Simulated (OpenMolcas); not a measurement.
**NClO (nitrosyl chloride) at 6 levels**

Wanted: a comparison of 6 runs (HF/cc-pVTZ, M06-2X/cc-pVTZ, PBE/cc-pVTZ, SVWN5/cc-pVTZ, MP2/cc-pVTZ, CCSD(T)/cc-pVTZ) of NClO (nitrosyl chloride). 

Program for the calculation: OpenMolcas 26.06.

## Step 1: The molecule

NClO: 3 atoms, total charge 0, spin state singlet. As SMILES, `O=NCl`. The shape is that of a PBE0-D4/def2-TZVP optimisation.

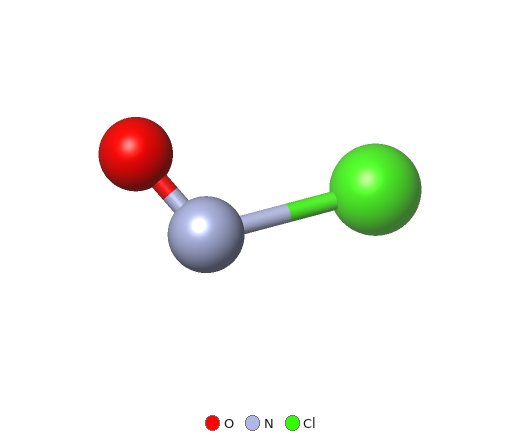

Viewed from a chosen angle; oxygen red, nitrogen light blue, chlorine green.

## Step 2: Energy and forces at HF/cc-pVTZ (run 1)

Input file run.inp:

```
* ClNO Hartree-Fock

&GATEWAY
 BasLib=$CurrDir
 Coord
 3
 angstrom
 O        1.000080      -0.338330       0.513880
 N        0.052050      -0.599550      -0.035840
 Cl      -1.052130       0.937900      -0.478040
 Basis=cc-pVTZ
 Group=NoSym

&SEWARD

&SCF
 Thresholds=1e-10 1e-07 1e-07 1e-05
 PrOrbitals=1 1

&ALASKA
```

The basis set cc-pVTZ is read from a file made from the Basis Set Exchange's data (not shown).

Launch:

```console
$ export MOLCAS_MEM=1860
$ pymolcas run.inp > run.log
```

Log:

```text
--- Start Module: gateway ---
[...]
--- Stop Module: gateway /rc=_RC_ALL_IS_WELL_ ---
[...]
      Basis functions           94
[...]
--- Start Module: scf ---
[...]
       Convergence after  18 Iterations
[...]
::    Total SCF energy                               -588.7694530335
[...]
      Total spin, S                                     0.0000000000
[...]
      Total electronic charge=   32.000000
      Total            charge=   -0.000000
[...]
      Dipole Moment (debye):
      Origin of the operator (angstrom)=   -0.3089    0.2923   -0.1385
                   X=  1.2334E+00               Y= -1.3630E+00               Z=  5.3207E-01           Total=  1.9137E+00
      Quadrupole Moment (debye*angstrom):
[...]
--- Stop Module: scf /rc=_RC_ALL_IS_WELL_ ---
[...]
--- Start Module: alaska ---
[...]
 *              Molecular gradients               *
 **************************************************
  Irreducible representation: a
 ------------------------------------------------------------------------------------------
                              X                       Y                       Z
 ------------------------------------------------------------------------------------------
  O1                5.72205550939628E-02    1.10141132253159E-02    3.26685310733499E-02
  N2               -4.87371311795552E-02   -1.87460316908723E-02   -2.88322883326595E-02
  CL3              -8.48342391436319E-03    7.73191846555399E-03   -3.83624274068062E-03
 ------------------------------------------------------------------------------------------
--- Stop Module: alaska /rc=_RC_ALL_IS_WELL_ ---
[...]
```

It took 16 s on 1 thread of Arm Neoverse N1, shared host; peak memory 0.52 GiB.

## Step 3: Energy and forces at M06-2X/cc-pVTZ (run 2)

Input file run.input:

```
* ClNO Kohn-Sham DFT
>>> EXPORT MOLCAS_PRINT=2
&GATEWAY
BASLIB
$CurrDir
BASISSET
O.cc-pVTZ....
O1 1.000080 -0.338330 0.513880 angstrom
End of Basis
BASISSET
N.cc-pVTZ....
N2 0.052050 -0.599550 -0.035840 angstrom
End of Basis
BASISSET
Cl.cc-pVTZ....
Cl3 -1.052130 0.937900 -0.478040 angstrom
End of Basis
&SEWARD
GRIDINPUT
Grid=UltraFine
End of Grid
&SCF
KSDFT
M062X
THRESHOLDS
1e-10 1e-07 1e-07 1e-05
PRORBITALS
0
&ALASKA
```

The basis set cc-pVTZ is read from a file made from the Basis Set Exchange's data (not shown).

Launch:

```console
$ export MOLCAS_MEM=1860
$ pymolcas run.input > run.log
```

Log:

```text
--- Start Module: gateway ---
[...]
--- Stop Module: gateway /rc=_RC_ALL_IS_WELL_ ---
[...]
      Basis functions           94
[...]
--- Start Module: scf ---
[...]
       Convergence after  16 Iterations
[...]
::    Total KS-DFT energy                            -590.0889139366
[...]
      Total spin, S                                     0.0000000000
[...]
      Total electronic charge=   32.000000
      Total            charge=   -0.000000
[...]
      Dipole Moment (debye):
      Origin of the operator (angstrom)=   -0.3089    0.2923   -0.1385
                   X=  1.2769E+00               Y= -1.2159E+00               Z=  5.7183E-01           Total=  1.8536E+00
      Quadrupole Moment (debye*angstrom):
[...]
--- Stop Module: scf /rc=_RC_ALL_IS_WELL_ ---
[...]
--- Start Module: alaska ---
[...]
 *              Molecular gradients               *
 **************************************************
  Irreducible representation: a
 ------------------------------------------------------------------------------------------
                              X                       Y                       Z
 ------------------------------------------------------------------------------------------
  O1                5.39960000183370E-03   -9.13095087088367E-04    2.87278167099636E-03
  N2               -4.27290248548395E-03    1.40547719007778E-03   -2.19989459660752E-03
  CL3              -1.12669751634975E-03   -4.92382103026046E-04   -6.72887074387063E-04
 ------------------------------------------------------------------------------------------
--- Stop Module: alaska /rc=_RC_ALL_IS_WELL_ ---
[...]
```

It took 48 s on 1 thread of Arm Neoverse N1, shared host; peak memory 0.52 GiB.

Runs 3 to 5 aren't shown in full; the table further down has their settings and results.

## Step 4: The energy at CCSD(T)/cc-pVTZ (run 6)

Input file mol.input:

```
* ClNO CCSD(T)

&GATEWAY
  BasLib
  $CurrDir
  BasisSet
  O.cc-pVTZ....
  O1 1.000080 -0.338330 0.513880 angstrom
  End of Basis
  BasisSet
  N.cc-pVTZ....
  N2 0.052050 -0.599550 -0.035840 angstrom
  End of Basis
  BasisSet
  Cl.cc-pVTZ....
  Cl3 -1.052130 0.937900 -0.478040 angstrom
  End of Basis

&SEWARD

&SCF
  Thresholds
  1e-10 1e-07 1e-07 1e-05
  PrOrbitals
  1 2

&RASSCF
  FileOrb
  $Project.ScfOrb
  Spin
  1
  Nactel
  0 0 0
  Inactive
  16
  Ras2
  0
  OutOrbitals
  Canonical
  OrbListing
  Few

&MOTRA
  JobIph
  Frozen
  7

&CCSDT
  CCT
  Triples
  2
  Iterations
  80
  Accuracy
  1e-08
  Extrapolation
  5 4
```

The basis set cc-pVTZ is read from a file made from the Basis Set Exchange's data (not shown).

Launch:

```console
$ export MOLCAS_MEM=1860
$ pymolcas mol.input > mol.log
```

Log:

```text
--- Start Module: gateway ---
[...]
--- Stop Module: gateway /rc=_RC_ALL_IS_WELL_ ---
[...]
      Basis functions           94
[...]
       Convergence after  16 Iterations
[...]
::    Total SCF energy                               -588.7694530335
[...]
      Total spin, S                                     0.0000000000
[...]
      Number of active orbitals                  0
[...]
      Spin quantum number                      0.0
[...]
      Active orbitals                            0
[...]
      Number of CSFs                             1
[...]
      Number of root(s) required                 1
[...]
      Convergence after  4 iterations
[...]
      Natural orbitals and occupation numbers for root  1
      ************************************************************************************************************************
      *                                                    Final results                                                     *
      ************************************************************************************************************************
[...]
::    RASSCF root number  1 Total energy:   -588.76945303
[...]
      Total electronic charge=   32.000000
      Total            charge=   -0.000000
[...]
      Dipole Moment (debye):
      Origin of the operator (angstrom)=   -0.3089    0.2923   -0.1385
                   X=  1.2334E+00               Y= -1.3630E+00               Z=  5.3207E-01           Total=  1.9137E+00
      Quadrupole Moment (debye*angstrom):
[...]
--- Start Module: motra ---
[...]
--- Stop Module: motra /rc=_RC_ALL_IS_WELL_ ---
[...]
--- Start Module: ccsdt ---
[...]
      Convergence after                    21  Iterations
      Total energy (diff) :    -589.40775235       0.00000000
[...]
 METHOD                       : CCSD+T(CCSD)+<T3(1)WT1> = CCSD(T)
[...]
       CCSD     =      -589.4077523495504
[...]
```

It took 90 s on 1 thread of Arm Neoverse N1, shared host; peak memory 0.52 GiB.

## Step 5: Overview of the runs

```csv
run,level,integration grid,task,energy (Eh),dipole moment (D) of the reference,HOMO energy (eV),LUMO energy (eV),wall time
1,HF/cc-pVTZ,–,gradient,-588.769453,1.91,-11.65,1.28,16 s
2,M06-2X/cc-pVTZ,UltraFine,gradient,-590.088914,1.85,-9.81,-2.29,48 s
3,PBE/cc-pVTZ,UltraFine,gradient,-589.857198,1.68,-7.21,-4.69,45 s
4,SVWN5/cc-pVTZ,UltraFine,gradient,-587.734834,1.58,-7.39,-4.96,28 s
5,MP2/cc-pVTZ,–,energy,-589.400764,1.91,-11.65,1.28,13 s
6,CCSD(T)/cc-pVTZ,–,energy,-589.442740,1.91,-11.65,1.28,90 s
```

## Step 6: Results

```
                                          quantity          value
                               run 6: total energy  -589.44274 Eh
         run 6: dipole moment (mean-field density)         1.91 D
        run 6: HOMO energy (Hartree–Fock orbitals)      -11.65 eV
        run 6: LUMO energy (Hartree–Fock orbitals)        1.28 eV
      run 6: HOMO–LUMO gap (Hartree–Fock orbitals)       12.93 eV
run 6: correlation energy (7 core orbitals frozen)     -673.3 mEh
                             run 6: (T) correction     -34.99 mEh
```

In words: Below the HF energy at the same shape and in the same basis (cc-pVTZ): MP2 -631.3 mEh; CCSD(T) -673.3 mEh. Over runs 1, 2, 3, 4 the dipole moment (its size) runs from 1.58 D (SVWN5/cc-pVTZ) to 1.91 D (HF/cc-pVTZ). Over runs 1, 2, 3, 4 the HOMO–LUMO gap runs from 2.43 eV (SVWN5/cc-pVTZ) to 12.93 eV (HF/cc-pVTZ). Exact exchange widens orbital gaps. Totals of different functionals can't be ranked against each other. All runs together took 4 min, the longest 90 s.
